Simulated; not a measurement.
**ZnS3: single-point calculation**

System: ZnS3 (P6/mmm, 4 atoms in the cell).
Method: DFT, PBE, plane waves, PAW, no spin polarisation.

The structure was made by swapping elements on the sites of another compound; it need not be a known phase.

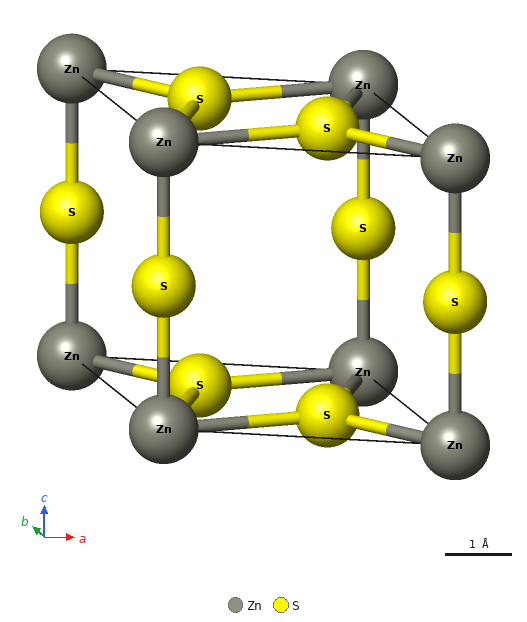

*The structure (ball-and-stick view of the cell of the calculation, seen slightly off an axis).*

Summary:

| quantity | value |
| --- | --- |
| outcome | converged |
| space group (tolerance 0.01 Å) | P6/mmm (191) |
| electrons treated | 30 |
| free energy | −6022.5932 eV |
| Fermi energy | 4.982 eV |
| gap on the k-point mesh | none (metallic) |
| pressure | 0.00 GPa |
| largest force (length of the vector) | under 0.001 eV/Å |
| hardware | 1 thread of Intel Xeon (Granite Rapids), 192 GiB of memory available, shared host |
| wall time | 7.5 s |
| peak memory | 0.44 GiB |

Remarks:

Settings chosen away from the usual ones: scf.eigensolver.kind set to davidson; basis.precision set to f64.

Input:
```yaml
crystal:
  lattice:
    - [4.585011562, 0.0, 0.0]
    - [-2.292505781, 3.9707364893, 0.0]
    - [0.0, 0.0, 4.5711528749]
  atoms:
    - { symbol: Zn, position: [0.0, 0.0, 0.0] }
    - { symbol: S, position: [0.0, 0.0, 0.5] }
    - { symbol: S, position: [0.3333333333, 0.6666666667, 0.0] }
    - { symbol: S, position: [0.6666666667, 0.3333333333, 0.0] }
basis:
  ecutwfc: 420
  precision: f64
kpoints:
  mp_grid: { grid: [12, 12, 10] }
hamiltonian:
  xc: pbe
scf:
  occupations: { method: gaussian, width: 0.1 }
  eigensolver: { kind: davidson }
output:
  forces: true
  eigenvalues: true
  stress: true
```

Command:
```bash
dft run input.yaml --threads 1 --pin off --max-ram 2560MiB --backend cpu --events-out ev --progress --plain --runs-dir out
```

Output:
```
Engine: dft, x86_64-unknown-linux-gnu
Pseudopotentials: kind: paw
Pseudopotential: Zn, paw, valence charge 12, recommended cutoff 420 eV (normal), Zn.paw
Pseudopotential: S, paw, valence charge 6, recommended cutoff 420 eV (normal), S.paw
Functional definition: PBE
  parameter kappa = 0.804
  parameter beta = 0.06672455060314922
  exchange = pbe_x(kappa = kappa, mu = beta*pi^2/3)
  correlation = pbe_c(beta = beta)
Crystal: 4 atoms, lattice volume = 83.222 Å³
Basis set: ecut = 420 eV, 1677 PW (Γ), exchange–correlation on 64×64×64 points (8 copies of the dense FFT grid, shifted against one another)
Bands: 19, of which v1, the nominal top of the filled ones, is band 15 counted from 1 (14 counted from 0)
Symmetry: 24 space group operations
Space group: P6/mmm (ITA 191), of the structure as read, at distance tolerance 4.4e-5 Å
k-points: 114 of 1440
Non-local potential: Zn, projectors of the file, l = 0: 2, l = 1: 2, l = 2: 3, l = 3: 1
Non-local potential: S, projectors of the file, l = 0: 2, l = 1: 2, l = 2: 2
PAW form: soft (Blöchl's): semilocal exchange-correlation on the pseudo side does not see the compensation charge
PAW one-centre angular grid: Zn, 590 points (default); XC on 64 Gauss nodes
PAW one-centre angular grid: S, 110 points (default); XC on 64 Gauss nodes
Initial density: superposition of atomic densities (neutral atoms: chi_scale 0, normalization atom), corrected by the library's trained network
Initial wavefunctions: pseudopotential atomic-orbital guess
Functional: x = pbe(κ = 0.804, μ = 0.2195149727645171), c = pbe(β = 0.06672455060314922)
SCF iter   1: F=—  HF=-6022.599849 eV  |F-HF|=—  |Δ(HF+E_count)|=         —  Δρ=5.24e-3  dr2=6.60e-2  ethr=1.77e-3  ⟨swp⟩=12.1  Hψ=10649  notcnv=7
preconditioner: auto → LDOS  [metal: Δε(μ)=0.018 eV  Ē_g=8.943 eV  σ=0.100 eV  W_gap=0.10  n_scr=20 (ndim 8)  ℏωp=22.3 eV  f_vac=0.038  D(μ)=4.55/eV (n_scr^D=40)  β→1.0]
iter 2 solved again at ethr=2.00e-5 eV; its pass at ethr=2.20e-4 eV (dr2=6.01e-3 eV) is discarded
SCF iter   2: F=—  HF=-6022.593837 eV  |F-HF|=—  |Δ(HF+E_count)|=   6.01e-3  Δρ=2.01e-3  dr2=5.83e-3  ethr=2.00e-5  ⟨swp⟩=2.8  Hψ=8449  notcnv=0  defer=64
SCF iter   3: F=—  HF=-6022.593411 eV  |F-HF|=—  |Δ(HF+E_count)|=   4.27e-4  Δρ=1.10e-3  dr2=1.87e-3  ethr=1.94e-5  ⟨swp⟩=2.2  Hψ=4055  notcnv=0  defer=20
SCF iter   4: F=—  HF=-6022.593134 eV  |F-HF|=—  |Δ(HF+E_count)|=   2.77e-4  Δρ=3.84e-4  dr2=8.58e-5  ethr=6.23e-6  ⟨swp⟩=3.1  Hψ=4667  notcnv=0  defer=6
SCF iter   5: F=—  HF=-6022.593094 eV  |F-HF|=—  |Δ(HF+E_count)|=   4.03e-5  Δρ=1.64e-4  dr2=1.25e-5  ethr=2.86e-7  ⟨swp⟩=4.0  Hψ=6092  notcnv=0  defer=5
SCF iter   6: F=—  HF=-6022.593203 eV  |F-HF|=—  |Δ(HF+E_count)|=   1.10e-4  Δρ=4.32e-5  dr2=9.09e-7  ethr=4.15e-8  ⟨swp⟩=3.3  Hψ=4606  notcnv=0  defer=5
SCF iter   7: F=-6022.593204 eV  HF=-6022.593204 eV  |F-HF|=5.15e-8  |Δ(HF+E_count)|=   6.55e-7  Δρ=7.40e-6  dr2=7.51e-8  ethr=3.03e-9  ⟨swp⟩=3.3  Hψ=4973  notcnv=0  defer=4
the search or the solves at the SCF's close seem to have found levels that the self-consistency loop had missed (the run counts 1). By its estimate they hold under 1e-12 electrons; where the run keeps them, the occupations were computed again with them
SCF 1 converged in 7 iterations: F = -6022.593204 eV  dr2 = 7.51e-8
  Residual-converged pass: ⟨swp⟩=4.0  Hψ=6297  notcnv=0  max |occ|·‖R‖ = 6.5e-6 eV (tolerance 6.7e-6 eV)  dr2=7.34e-8  dr2_onsite=3.13e-9  max |Δocc| = 2.1e-8
  greatest PAW one-centre occupation: 0.984 electrons in one spin orbital (limit 2), on the Zn atom at site 0 (counted from 0), in its partial waves of l = 2
```

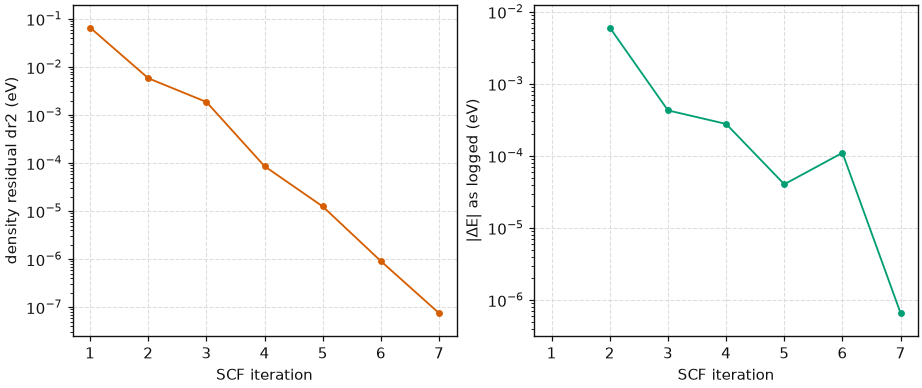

*Convergence of the self-consistent field: density residual dr2 and size of the energy change against the SCF iteration.*

The residual falls at every step.

```
SCF converged after 7 iterations
Free energy (F): -6022.593204 eV
Harris-Foulkes:  -6022.593204 eV  (|F-HF|=5.15e-8)
Internal energy: -6022.571440 eV  (E = F + TS)
E sigma→0 (E₀):  -6022.582322 eV
Entropy (-TS):   -0.021764 eV (-5.441 meV/atom)
Fermi energy:    4.981826 eV
--- Per-component energies (eV) ---
  E_band       = -25.803745
  E_kinetic    = 442.765361
  E_local      = -2560.438991  (includes V_loc(G=0)·N_el)
  E_nonlocal   = 701.224614
  E_hartree    = 1054.897676
  E_xc         = -423.809222
  E_vxc        = -308.077239  (∫ρ·V_xc dr)
  E_paw        = -3628.082940  (= ΣΔE_a)
  E_vpaw       = -411.067186  (= ΣTr[D̂ρ^β])
  E_aug_tail   = -0.000367  (compensation charges beyond the density's cutoff)
  E_ewald      = -1609.127571
  E_smearing   = -0.021764  (= −TS)
  E_closure    = -0.000000  (closes the sum)
  Σ components = -6022.593204   (vs F -6022.593204, Δ=0.00e0)
--- Forces (eV/Å), atoms counted from 1 ---
  atom   1  Zn    -0.00000000     0.00000000     0.00000000
  atom   2  S     -0.00000000     0.00000000     0.00000000
  atom   3  S      0.00000000    -0.00000000     0.00000000
  atom   4  S     -0.00000000     0.00000000     0.00000000
  max |Σ_I F_I| component: 4.63e-18 eV/Å
--- Stress (GPa, compression-positive) ---
        0.002391       0.000000       0.000000
       -0.000000       0.002391      -0.000000
        0.000000      -0.000000      -0.002457
  P = ⅓ Tr σ = 0.0008 GPa (0.008 kbar)
--- Band table (eV; the first three rows and the last of 114) ---
  k-point 0: bands = ["-9.4878", "-6.7259", "-4.9920", "-2.1763", "-2.1763", "-1.6990", "-1.6990", "-1.2211", "0.6255", "1.4197", "1.4197", "2.4307", "2.4307", "4.0844", "5.4172", "5.5414", "5.5414", "6.2399", "11.0433"]
  k-point 1: bands = ["-9.4675", "-6.7289", "-4.9895", "-2.1756", "-2.1756", "-1.7055", "-1.7055", "-1.3844", "0.7492", "1.4238", "1.4238", "2.4863", "2.4863", "3.8691", "5.3886", "5.4546", "5.4546", "6.5803", "11.2737"]
  k-point 2: bands = ["-9.4127", "-6.7383", "-4.9829", "-2.1735", "-2.1735", "-1.7386", "-1.7222", "-1.7222", "1.0153", "1.4344", "1.4344", "2.6458", "2.6458", "3.4160", "5.2157", "5.2157", "5.3152", "7.4196", "11.9108"]
  k-point 113: bands = ["-7.5439", "-7.5439", "-6.6292", "-2.4900", "-2.2030", "-1.8257", "-1.8257", "-1.7385", "-1.7385", "2.3967", "2.3967", "3.2593", "3.2593", "3.5065", "5.3457", "5.3457", "7.2551", "10.4226", "11.2318"]
```

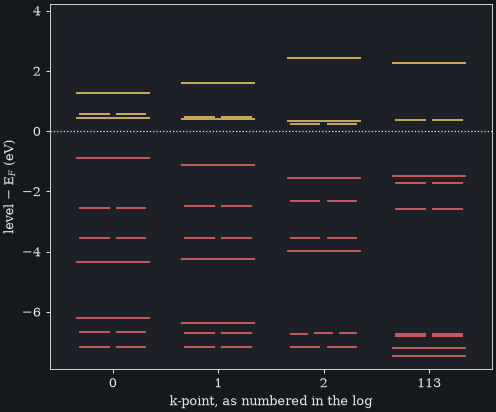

*Kohn–Sham levels near the Fermi level (dotted) at the few k-points that the log prints; levels within 0.02 eV of each other stand side by side.*

The system is metallic on the full mesh.
